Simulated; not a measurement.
# MgO (001) on Fe(100): work function and capacitance

How does MgO (001) on Fe(100) act as a gate dielectric or work-function layer?

Method: plane-wave DFT, PBEsol, built-in PAW.

### 1. Starting point

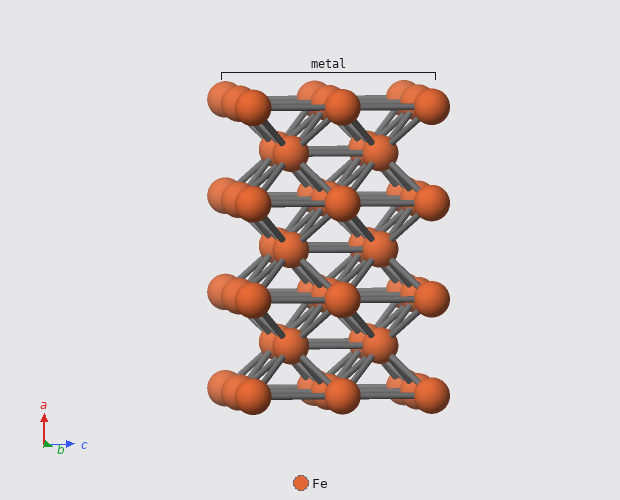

The starting structure, seen from the side, with the c axis across the page (iron orange). 3×2×1 cells are drawn. Some periodic images of atoms are drawn too.

The cell holds 5 atoms: 5 Fe. Cell: a = 2.977 Å, b = 2.977 Å, c = 23.574 Å, α = 90.0°, β = 90.0°, γ = 90.0°. Vacuum lies along c.

As a file:

```cif
data_structure
_symmetry_space_group_name_H-M 'P 1'
_symmetry_Int_Tables_number 1
_cell_length_a 2.9769
_cell_length_b 2.9769
_cell_length_c 23.5745
_cell_angle_alpha 90.000
_cell_angle_beta 90.000
_cell_angle_gamma 90.000
_cell_volume 208.92
loop_
_atom_site_label
_atom_site_type_symbol
_atom_site_fract_x
_atom_site_fract_y
_atom_site_fract_z
_atom_site_occupancy
Fe1 Fe 0.00000 0.00000 0.38177 1
Fe2 Fe 0.50000 0.50000 0.44088 1
Fe3 Fe 0.00000 0.00000 0.50000 1
Fe4 Fe 0.50000 0.50000 0.55912 1
Fe5 Fe 0.00000 0.00000 0.61823 1
```

### 2. The bare metal

The metal alone, strained to the film's lattice, gives the work function from which the change is counted. The dipole correction removes the false field that a one-sided slab makes across the periodic vacuum, so each face gets a flat vacuum level of its own.

Input file input.yaml:

```yaml
crystal:
  lattice:
    - [2.97691955, 0.0, 0.0]
    - [0.0, 2.97691955, 0.0]
    - [0.0, 0.0, 23.5744719083]
  atoms:
    - { symbol: Fe, position: [0.0, 0.0, 0.3817688912], spin: 2.5 }
    - { symbol: Fe, position: [0.5, 0.5, 0.4408844456], spin: 2.5 }
    - { symbol: Fe, position: [0.0, 0.0, 0.5], spin: 2.5 }
    - { symbol: Fe, position: [0.5, 0.5, 0.5591155544], spin: 2.5 }
    - { symbol: Fe, position: [0.0, 0.0, 0.6182311088], spin: 2.5 }
magnetization:
  spin_polarized: true
kpoints:
  mp_grid: { grid: [12, 12, 1] }
hamiltonian:
  xc: pbesol
scf:
  occupations: { method: fermi_dirac, width: 0.1 }
  convergence: { dr2_threshold: 1.0e-09 }
efield:
  axis: 3
  dipole_correction: true
  ramp_position: 0.97
  ramp_width: 0.06
relax:
  f_tol: 0.01
  max_steps: 90
  constraints: [{ sites: [0, 1] }]
output:
  write_potential: true
  write_density: true
  volumetric_format: npy
```

Run with:

```sh
$ dft run input.yaml --threads 4 --pin off --max-ram 8192MiB --backend cpu --events-out ev --progress --plain --runs-dir out
```

Numbers of over 12 decimals in the logs are rounded to 6 here.

What it wrote:

```text
Engine: dft, aarch64-unknown-linux-gnu
Pseudopotentials: kind: paw
Pseudopotential: Fe, paw, valence charge 16, recommended cutoff 420 eV (normal), Fe.paw
Functional definition: PBEsol
  exchange = pbesol_x
  correlation = pbesol_c
Crystal: 5 atoms, lattice volume = 208.918 Å³
Basis set: ecut = 420 eV, 3979 PW (Γ), exchange–correlation on 40×40×320 points (8 copies of the dense FFT grid, shifted against one another)
Bands: 56, of which v1, the nominal top of the filled ones, is band 40 counted from 1 (39 counted from 0)
Symmetry: 8 space group operations
k-points: 28 of 144
Non-local potential: Fe, projectors of the file, l = 0: 3, l = 1: 2, l = 2: 3, l = 3: 1
PAW form: soft (Blöchl's): semilocal exchange-correlation on the pseudo side does not see the compensation charge
PAW frozen core: Fe, regenerated for the run's functional, and the local potential with it (the file was generated under x = pbe(κ = 0.804, μ = 0.219515), c = pbe(β = 0.066725))
PAW one-centre angular grid: Fe, 590 points (default); XC on 64 Gauss nodes
Initial density: superposition of atomic densities (neutral atoms: chi_scale 0, normalization atom)
Starting moments: Σ|m| = 12.5 μB on 5 of 5 sites
Initial wavefunctions: pseudopotential atomic-orbital guess
Functional: x = pbesol(κ = 0.804, μ = 0.123457), c = pbesol(β = 0.046)
SCF iter   1: F=—  HF=-22240.219113 eV  |F-HF|=—  |Δ(HF+E_count)|=         —  Δρ=4.48e-2 (↑1.76e-2 ↓4.48e-2)  dr2=1.32e1  dr2_m=1.22e0  M=12.807 μB ∫|m|=12.929 μB  β_m=1.00  ethr=3.10e-3  p=0.000 e·Å  D=9.50e-14 V/Å  ΔV_dip=-0.00 eV  dr2_dipole=3.43e-11  V_vac-E_F(+/−)=7.32/7.32 eV  ⟨swp⟩=10.8  Hψ=16054  notcnv=0  defer=46
Mixer restart at iter 1: flushing history
efield: sawtooth ramp at fractional position 0.9700 (set: `efield.ramp_position`, or a place that a band, a saddle search or an elastic batch's reference lends), width 0.0600; the density the first Hamiltonian is built on has a dipole p = 0.000 e·Å; the dipole correction subtracts the counter field D = 9.50e-14 V/Å, which shifts the + side's vacuum level by -0.00 eV against the − side's; the planar-averaged density in the ramp window peaks in size at 6.7e-6 e/Å³
preconditioner: auto → LDOS  [metal: Δε(μ)=0.024 eV  Ē_g=6.089 eV  σ=0.100 eV  W_gap=0.06  n_scr=44 (ndim 8)  ℏωp=16.2 eV  f_vac=0.616  D(μ)=6.95/eV (n_scr^D=54)]
spin=Collinear: LDOS preconditioning applied to the charge; magnetization (m = ρ↑ − ρ↓) channel mixes plain (no charge-response kernel on spin).
SCF iter   2: F=—  HF=-22238.079386 eV  |F-HF|=—  |Δ(HF+E_count)|=    2.14e0  Δρ=1.42e-2 (↑1.42e-2 ↓1.12e-2)  dr2=2.48e0  dr2_m=1.72e-1  M=13.162 μB ∫|m|=13.489 μB  β_m=0.36  ethr=3.10e-3  p=0.000 e·Å  D=1.56e-5 V/Å  ΔV_dip=-0.00 eV  dr2_dipole=9.73e-8  V_vac-E_F(+/−)=5.77/5.77 eV  ⟨swp⟩=3.1  Hψ=5814  notcnv=0  defer=134
density mixer auto → msr1: a metal under ldos (density of states about μ 2.83 of a free-electron gas's, 44 screened modes)
SCF iter   3: F=—  HF=-22239.399397 eV  |F-HF|=—  |Δ(HF+E_count)|=    1.32e0  Δρ=7.15e-3 (↑7.15e-3 ↓4.93e-3)  dr2=2.52e-1  dr2_m=3.95e-2  M=13.286 μB ∫|m|=13.698 μB  β_m=0.47  ethr=3.10e-3  p=0.000 e·Å  D=1.91e-5 V/Å  ΔV_dip=-0.00 eV  dr2_dipole=6.61e-8  V_vac-E_F(+/−)=4.65/4.65 eV  ⟨swp⟩=2.6  Hψ=4475  notcnv=0  defer=137
SCF iter   4: F=—  HF=-22240.409503 eV  |F-HF|=—  |Δ(HF+E_count)|=         —  Δρ=8.27e-3 (↑8.27e-3 ↓6.72e-3)  dr2=3.55e-2  dr2_m=9.83e-2  M=13.758 μB ∫|m|=14.240 μB  β_m=0.47  ethr=3.15e-4  p=0.000 e·Å  D=8.80e-6 V/Å  ΔV_dip=-0.00 eV  dr2_dipole=1.67e-8  V_vac-E_F(+/−)=3.96/3.96 eV  ⟨swp⟩=3.3  Hψ=5634  notcnv=0  defer=134
SCF iter   5: F=—  HF=-22240.564532 eV  |F-HF|=—  |Δ(HF+E_count)|=   1.55e-1  Δρ=3.83e-3 (↑3.83e-3 ↓3.29e-3)  dr2=1.44e-2  dr2_m=2.20e-2  M=13.736 μB ∫|m|=14.241 μB  β_m=0.66  ethr=4.44e-5  p=0.000 e·Å  D=1.07e-6 V/Å  ΔV_dip=-0.00 eV  dr2_dipole=6.53e-11  V_vac-E_F(+/−)=3.80/3.80 eV  ⟨swp⟩=2.8  Hψ=7090  notcnv=0  defer=144
SCF iter   6: F=—  HF=-22240.588226 eV  |F-HF|=—  |Δ(HF+E_count)|=   2.37e-2  Δρ=1.56e-3 (↑1.55e-3 ↓1.56e-3)  dr2=5.51e-3  dr2_m=3.18e-3  M=13.755 μB ∫|m|=14.267 μB  β_m=0.67  ethr=1.80e-5  p=-0.000 e·Å  D=-6.57e-7 V/Å  ΔV_dip=0.00 eV  dr2_dipole=8.91e-11  V_vac-E_F(+/−)=3.85/3.85 eV  ⟨swp⟩=2.5  Hψ=5888  notcnv=0  defer=143
SCF iter   7: F=—  HF=-22240.588158 eV  |F-HF|=—  |Δ(HF+E_count)|=   6.83e-5  Δρ=4.97e-4 (↑4.97e-4 ↓3.94e-4)  dr2=1.86e-4  dr2_m=3.19e-4  M=13.744 μB ∫|m|=14.260 μB  β_m=0.78  ethr=6.89e-6  p=-0.000 e·Å  D=-1.17e-6 V/Å  ΔV_dip=0.00 eV  dr2_dipole=3.04e-12  V_vac-E_F(+/−)=3.85/3.85 eV  ⟨swp⟩=2.2  Hψ=5163  notcnv=0  defer=143
SCF iter   8: F=—  HF=-22240.588476 eV  |F-HF|=—  |Δ(HF+E_count)|=   3.18e-4  Δρ=2.17e-4 (↑1.79e-4 ↓2.17e-4)  dr2=1.36e-4  dr2_m=3.28e-5  M=13.746 μB ∫|m|=14.265 μB  β_m=0.87  ethr=2.33e-7  p=-0.000 e·Å  D=-3.34e-7 V/Å  ΔV_dip=0.00 eV  dr2_dipole=3.95e-11  V_vac-E_F(+/−)=3.85/3.85 eV  ⟨swp⟩=3.0  Hψ=6204  notcnv=0  defer=143
SCF iter   9: F=—  HF=-22240.588510 eV  |F-HF|=—  |Δ(HF+E_count)|=   3.44e-5  Δρ=6.77e-5 (↑6.77e-5 ↓6.57e-5)  dr2=2.20e-5  dr2_m=4.33e-6  M=13.748 μB ∫|m|=14.267 μB  β_m=0.91  ethr=1.70e-7  p=-0.000 e·Å  D=-1.72e-7 V/Å  ΔV_dip=0.00 eV  dr2_dipole=2.55e-14  V_vac-E_F(+/−)=3.86/3.86 eV  ⟨swp⟩=2.0  Hψ=5467  notcnv=0  defer=143
SCF iter  10: F=—  HF=-22240.588511 eV  |F-HF|=—  |Δ(HF+E_count)|=   6.46e-7  Δρ=5.28e-5 (↑5.28e-5 ↓1.77e-5)  dr2=5.14e-6  dr2_m=1.20e-6  M=13.748 μB ∫|m|=14.267 μB  β_m=0.74  ethr=2.75e-8  p=0.000 e·Å  D=9.97e-8 V/Å  ΔV_dip=-0.00 eV  dr2_dipole=9.20e-12  V_vac-E_F(+/−)=3.86/3.86 eV  ⟨swp⟩=2.9  Hψ=5832  notcnv=0  defer=143
SCF iter  11: F=—  HF=-22240.588510 eV  |F-HF|=—  |Δ(HF+E_count)|=   1.04e-6  Δρ=2.11e-5 (↑2.11e-5 ↓1.79e-5)  dr2=1.04e-6  dr2_m=4.04e-7  M=13.748 μB ∫|m|=14.267 μB  β_m=0.71  ethr=6.43e-9  p=-0.000 e·Å  D=-9.54e-9 V/Å  ΔV_dip=0.00 eV  dr2_dipole=3.68e-13  V_vac-E_F(+/−)=3.86/3.86 eV  ⟨swp⟩=2.1  Hψ=4855  notcnv=0  defer=143
SCF iter  12: F=—  HF=-22240.588509 eV  |F-HF|=—  |Δ(HF+E_count)|=   2.62e-7  Δρ=5.78e-6 (↑5.78e-6 ↓4.40e-6)  dr2=8.43e-8  dr2_m=2.95e-8  M=13.748 μB ∫|m|=14.267 μB  β_m=0.82  ethr=1.30e-9  p=0.000 e·Å  D=3.37e-8 V/Å  ΔV_dip=-0.00 eV  dr2_dipole=6.79e-13  V_vac-E_F(+/−)=3.86/3.86 eV  ⟨swp⟩=2.8  Hψ=6032  notcnv=0  defer=143
SCF iter  13: F=—  HF=-22240.588509 eV  |F-HF|=—  |Δ(HF+E_count)|=   7.11e-8  Δρ=2.14e-6 (↑2.14e-6 ↓1.56e-6)  dr2=1.98e-8  dr2_m=6.84e-10  M=13.748 μB ∫|m|=14.267 μB  β_m=0.75  ethr=1.05e-10  p=-0.000 e·Å  D=-1.85e-9 V/Å  ΔV_dip=0.00 eV  dr2_dipole=3.76e-14  V_vac-E_F(+/−)=3.86/3.86 eV  ⟨swp⟩=2.4  Hψ=4693  notcnv=0  defer=143
[...]
preconditioner: auto → LDOS  [metal: Δε(μ)=0.013 eV  Ē_g=5.768 eV  σ=0.100 eV  W_gap=0.03  n_scr=10 (ndim 8)  ℏωp=16.2 eV  f_vac=0.641  D(μ)=4.80/eV (n_scr^D=14)]
spin=Collinear: LDOS preconditioning applied to the charge; magnetization (m = ρ↑ − ρ↓) channel mixes plain (no charge-response kernel on spin).
SCF iter   2: F=—  HF=-22240.747045 eV  |F-HF|=—  |Δ(HF+E_count)|=   1.03e-4  Δρ=1.23e-4 (↑1.23e-4 ↓1.20e-4)  dr2=2.32e-4  dr2_m=2.53e-6  M=13.452 μB ∫|m|=13.901 μB  β_m=0.31  ethr=8.40e-7  p=-0.007 e·Å  D=-6.49e-3 V/Å  ΔV_dip=0.15 eV  dr2_dipole=5.75e-5  V_vac-E_F(+/−)=4.04/3.89 eV  ⟨swp⟩=2.0  Hψ=4618  notcnv=0  defer=151
density mixer auto → msr1: a metal under ldos (density of states about μ 2.46 of a free-electron gas's, 44 screened modes)
SCF iter   3: F=—  HF=-22240.747047 eV  |F-HF|=—  |Δ(HF+E_count)|=   1.96e-6  Δρ=1.08e-4 (↑1.08e-4 ↓5.88e-5)  dr2=7.59e-5  dr2_m=5.29e-6  M=13.453 μB ∫|m|=13.902 μB  β_m=0.57  ethr=2.90e-7  p=-0.007 e·Å  D=-6.49e-3 V/Å  ΔV_dip=0.15 eV  dr2_dipole=1.50e-5  V_vac-E_F(+/−)=4.04/3.89 eV  ⟨swp⟩=1.2  Hψ=3179  notcnv=0  defer=151
SCF iter   4: F=—  HF=-22240.747066 eV  |F-HF|=—  |Δ(HF+E_count)|=   1.90e-5  Δρ=2.86e-5 (↑2.86e-5 ↓2.63e-5)  dr2=1.36e-5  dr2_m=7.90e-7  M=13.453 μB ∫|m|=13.902 μB  β_m=0.63  ethr=9.49e-8  p=-0.007 e·Å  D=-6.23e-3 V/Å  ΔV_dip=0.15 eV  dr2_dipole=2.42e-6  V_vac-E_F(+/−)=4.04/3.89 eV  ⟨swp⟩=2.1  Hψ=4090  notcnv=0  defer=151
SCF iter   5: F=—  HF=-22240.747071 eV  |F-HF|=—  |Δ(HF+E_count)|=   5.02e-6  Δρ=3.61e-5 (↑3.61e-5 ↓1.35e-5)  dr2=1.50e-6  dr2_m=9.37e-7  M=13.453 μB ∫|m|=13.903 μB  β_m=0.61  ethr=1.70e-8  p=-0.007 e·Å  D=-6.16e-3 V/Å  ΔV_dip=0.15 eV  dr2_dipole=1.15e-7  V_vac-E_F(+/−)=4.03/3.89 eV  ⟨swp⟩=2.1  Hψ=4549  notcnv=0  defer=151
SCF iter   6: F=—  HF=-22240.747072 eV  |F-HF|=—  |Δ(HF+E_count)|=   5.31e-7  Δρ=6.89e-6 (↑6.89e-6 ↓6.44e-6)  dr2=1.32e-7  dr2_m=6.99e-8  M=13.453 μB ∫|m|=13.902 μB  β_m=0.70  ethr=1.87e-9  p=-0.007 e·Å  D=-6.14e-3 V/Å  ΔV_dip=0.14 eV  dr2_dipole=2.19e-8  V_vac-E_F(+/−)=4.03/3.89 eV  ⟨swp⟩=3.2  Hψ=6040  notcnv=0  defer=151
SCF iter   7: F=—  HF=-22240.747072 eV  |F-HF|=—  |Δ(HF+E_count)|=   2.67e-7  Δρ=6.10e-6 (↑6.10e-6 ↓2.45e-6)  dr2=5.97e-8  dr2_m=2.94e-8  M=13.453 μB ∫|m|=13.903 μB  β_m=0.77  ethr=1.65e-10  p=-0.007 e·Å  D=-6.14e-3 V/Å  ΔV_dip=0.14 eV  dr2_dipole=4.73e-9  V_vac-E_F(+/−)=4.03/3.89 eV  ⟨swp⟩=2.3  Hψ=4898  notcnv=0  defer=151
SCF iter   8: F=—  HF=-22240.747072 eV  |F-HF|=—  |Δ(HF+E_count)|=   3.18e-8  Δρ=2.85e-6 (↑2.85e-6 ↓1.19e-6)  dr2=2.29e-8  dr2_m=3.95e-9  M=13.453 μB ∫|m|=13.903 μB  β_m=0.70  ethr=7.47e-11  p=-0.007 e·Å  D=-6.13e-3 V/Å  ΔV_dip=0.14 eV  dr2_dipole=2.19e-9  V_vac-E_F(+/−)=4.03/3.89 eV  ⟨swp⟩=2.2  Hψ=4922  notcnv=0  defer=151
SCF iter   9: F=—  HF=-22240.747072 eV  |F-HF|=—  |Δ(HF+E_count)|=   1.24e-9  Δρ=1.45e-6 (↑1.45e-6 ↓6.72e-7)  dr2=6.87e-9  dr2_m=6.43e-10  M=13.453 μB ∫|m|=13.903 μB  β_m=0.58  ethr=2.87e-11  p=-0.007 e·Å  D=-6.13e-3 V/Å  ΔV_dip=0.14 eV  dr2_dipole=6.10e-11  V_vac-E_F(+/−)=4.03/3.89 eV  ⟨swp⟩=2.3  Hψ=5308  notcnv=0  defer=151
SCF iter  10: F=—  HF=-22240.747072 eV  |F-HF|=—  |Δ(HF+E_count)|=  9.57e-10  Δρ=4.07e-7 (↑4.07e-7 ↓2.38e-7)  dr2=4.34e-10  dr2_m=1.17e-10  M=13.453 μB ∫|m|=13.903 μB  β_m=0.71  ethr=8.59e-12  p=-0.007 e·Å  D=-6.13e-3 V/Å  ΔV_dip=0.14 eV  dr2_dipole=1.44e-11  V_vac-E_F(+/−)=4.03/3.89 eV  ⟨swp⟩=2.7  Hψ=5071  notcnv=0  defer=151
SCF iter  11: F=-22240.747072 eV  HF=-22240.747072 eV  |F-HF|=7.28e-12  |Δ(HF+E_count)|=   1.20e-9  Δρ=2.34e-7 (↑2.34e-7 ↓2.20e-7)  dr2=3.70e-10  dr2_m=5.66e-12  M=13.453 μB ∫|m|=13.903 μB  ethr=1.00e-12  p=-0.007 e·Å  D=-6.13e-3 V/Å  ΔV_dip=0.14 eV  dr2_dipole=7.82e-12  V_vac-E_F(+/−)=4.03/3.89 eV  ⟨swp⟩=5.7  Hψ=16961  notcnv=0
SCF 4 converged in 11 iterations: F = -22240.747072 eV  dr2 = 3.70e-10
relax step   4: F+E_penalty+E_count = -22240.74707218 eV  Δ(F+E_penalty+E_count) = -2.862e-4 eV  max|allowed force component| = 3.607e-3 eV/Å  Δτ_max = 0.0091 Å  (11 SCF iters, accepted)
NSCF: frozen V_eff on 28 k-points
the band table was solved once a step of the walk had ended and its energy, with any forces and stress, was formed, with the checks that follow a solve (16375 applications of the Hamiltonian). They found nothing against the state; the energy, forces and stress were not computed again (output.eigenvalues in the input reference)
WARN: The output density's exchange-correlation potential varies sharply where the density is thin. Do not read a vacuum level from v_tot or v_xc, or from such a field of the output density. On a cell that repeats whose density bears no net charge and no dipole along the vacuum's axis use v_es (v_loc + v_h of the components); under efield.dipole_correction with no amplitude use v_es + v_field, which holds any externa [...]
SCF converged after 11 iterations
Magnetization: 13.4531 μB (46.7266 up, 33.2734 down)
Absolute magnetization: 13.9028 μB (∫|ρ↑−ρ↓|, with the PAW one-centre terms)
Spin contamination: 0.2066 ħ² per cell (⟨S²⟩ above its minimum at these occupations)
Per-site moments (μB) at R_I (Å): [(3.022188, 1.041364), (2.439495, 1.020516), (2.532929, 1.020516), (2.345753, 0.999414), (2.904184, 0.999414)]
Free energy (F): -22240.747072 eV
Harris-Foulkes:  -22240.747072 eV  (|F-HF|=7.28e-12)
Internal energy: -22240.582198 eV  (E = F + TS)
E sigma→0 (E₀):  -22240.664635 eV
Entropy (-TS):   -0.164874 eV (-32.975 meV/atom)
Fermi energy:    2.281528 eV
Dipole field:    D = -0.006131 V/Å  (p = -0.007079 e·Å, saw-weighted, corrected)
Work function:   Φ+ = 4.0321 eV   Φ− = 3.8876 eV
Levels:          The Fermi level and band energies are counted from a zero that moves with the ramp; work functions are not
--- Per-component energies (eV) ---
  E_band       = -2355.991827
  E_kinetic    = 1738.815368
  E_local      = -144805.901362  (includes V_loc(G=0)·N_el)
  E_nonlocal   = 1117.051127
  E_hartree    = 70921.789367
  E_xc         = -576.604378
  E_vxc        = -745.139291  (∫ρ·V_xc dr)
  E_paw        = -6685.251400  (= ΣΔE_a)
  E_vpaw       = -1504.353339  (= ΣTr[D̂ρ^β])
  E_aug_tail   = 0.004163  (compensation charges beyond the density's cutoff)
  E_efield     = 0.000022  (sawtooth field / dipole correction)
  E_vefield    = -0.050897  (∫n·V_field dr)
  E_ewald      = 56048.618887
  E_core_change = 0.896008  (= ΣΔE_core)
  E_smearing   = -0.164874  (= −TS)
  E_closure    = -0.000000  (closes the sum)
  Σ components = -22240.747072   (vs F -22240.747072, Δ=0.00e0)
--- Forces (eV/Å), atoms counted from 1 ---
  atom   1  Fe     0.00000000     0.00000000     1.00086477
  atom   2  Fe     0.00000000     0.00000000    -1.00083331
  atom   3  Fe     0.00000000     0.00000000    -0.00360744
  atom   4  Fe     0.00000000     0.00000000     0.00194930
  atom   5  Fe     0.00000000     0.00000000     0.00162282
  max |Σ_I F_I| component: 3.85e-6 eV/Å
--- Band table (eV; the first three rows and the last of 56) ---
  k-point 0 ↑: bands = [... 36 lower, 0.2857, 0.3627, 0.4532, 0.5951, 0.6180, 0.6180, 1.0975, 1.3425, ... 12 higher]
  k-point 1 ↑: bands = [... 36 lower, 0.2879, 0.3396, 0.4478, 0.5620, 0.6599, 0.9318, 1.1011, 1.3424, ... 12 higher]
  k-point 2 ↑: bands = [... 36 lower, 0.4272, 0.4803, 0.5684, 0.7292, 0.8347, 1.0933, 1.1508, 1.3101, ... 12 higher]
  k-point 27 ↓: bands = [... 36 lower, 3.4811, 3.4811, 3.8592, 3.9548, 4.0073, 4.0106, 4.0235, 4.0329, ... 12 higher]
--- Relaxed structure (4 steps of the walk, 4 accepted, 0 SCFs on fresh bases) ---
  F+E_penalty+E_count = -22240.74707218 eV   max|allowed force component| = 3.607e-3 eV/Å
  atoms:
    - { symbol: Fe, position: [0.0, 0.0, 0.3817688912] }
    - { symbol: Fe, position: [0.5, 0.5, 0.440884] }
    - { symbol: Fe, position: [0, 0.0, 0.496021] }
    - { symbol: Fe, position: [0.5, 0.5, 0.554206] }
    - { symbol: Fe, position: [0, 0.0, 0.605092] }
```

Run time: 98 s. Hardware: 4 threads of Arm Neoverse V1, shared host; peak memory 0.81 GiB; 6.3 min of CPU time.

The steps of the relaxation:

```tsv
step	energy less that of the first step (eV)	largest force component (eV/Å)
1	0.0000	1.1272
2	-0.1317	0.5085
3	-0.1583	0.0538
4	-0.1586	0.0036
```

Forces are held to the 8 operations that the run works with; a distortion that breaks them can't arise in this run.

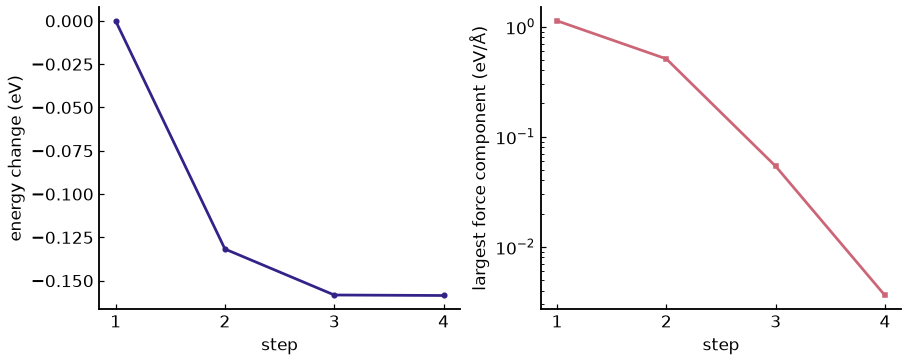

Energy and largest force along the relaxation.

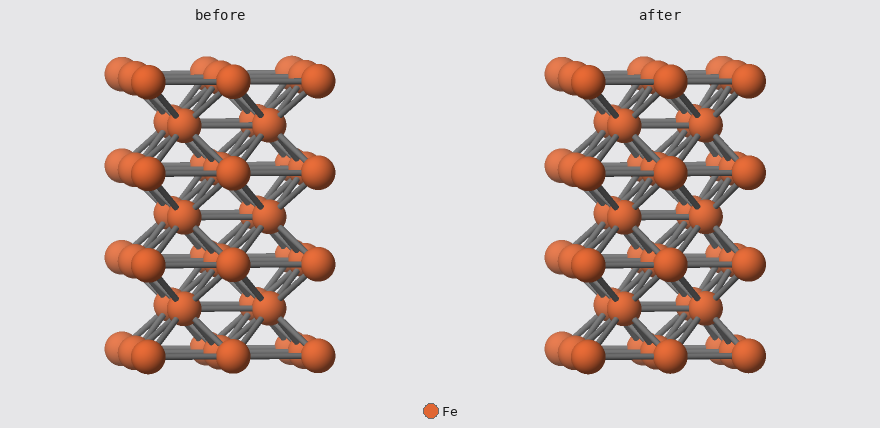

The structure before and after the relaxation, drawn at the same scale.

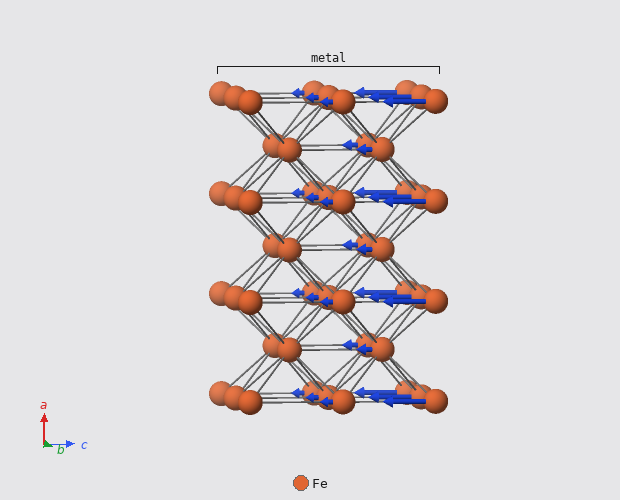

Displacements in the relaxation, exaggerated; the longest in the cell stands for 0.31 Å. 3×2×1 cells are drawn. Some periodic images of atoms are drawn too.

The atoms that moved most (Å):

```tsv
atom	dx	dy	dz	length
Fe5	0.000	0.000	-0.310	0.310
Fe4	0.000	0.000	-0.116	0.116
Fe3	0.000	0.000	-0.094	0.094
```

Final coordinates:

```xyz
5
Lattice="2.9769 0.0000 0.0000 0.0000 2.9769 0.0000 0.0000 0.0000 23.5745" Properties=species:S:1:pos:R:3
Fe    0.0000    0.0000    9.0000
Fe    1.4885    1.4885   10.3936
Fe    0.0000    0.0000   11.6934
Fe    1.4885    1.4885   13.0651
Fe    0.0000    0.0000   14.2647
```

This step gave:

```
energy at zero smearing        : -22240.6646 eV
total moment                   : 13.45 μB
site moments                   : 3.022, 2.439, 2.533, 2.346, 2.904 μB
work function, upper face      : 4.032 eV
work function, lower face      : 3.888 eV
dipole along the normal        : -0.007079 e·Å
step between the vacuum levels : 0.1445 eV
```

[end of part 1 of 6]

[Logs are printed without paths, hosts, clocks, repeated set-up lines and the standing remarks that a program may print on its own settings, such as how far it seeks lower states.]

[Hosts, paths, dates, database ids (printed as entryN), source tags and the programs' standing remarks are cut or masked in the printed files.]

[Maps of the electrostatic potential energy from the program leave out the sawtooth potential of an applied field or a dipole correction, so their vacuum need not be flat; planar profiles and work functions include it.]
